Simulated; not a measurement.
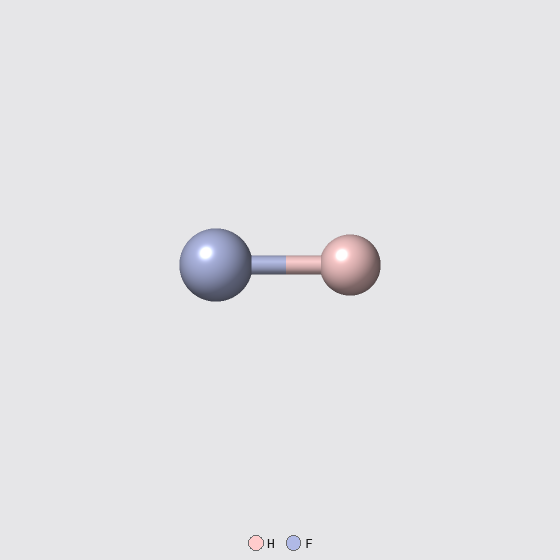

The geometry was computed by an optimisation with PBE0-D4/def2-TZVP. Level of theory: RKS PBE0-D4/def2-TZVP.

Predict the main results.

The species is HF.
- dipole moment: 1.93 D
- harmonic zero-point energy: 24.8 kJ/mol

Cost: the PBE0-D4/def2-TZVP vibrational analysis behind this (2 atoms in its input) took 0.86 s of wall time on 4 threads of AMD EPYC 7R13. The host was shared, and the program was a development build.
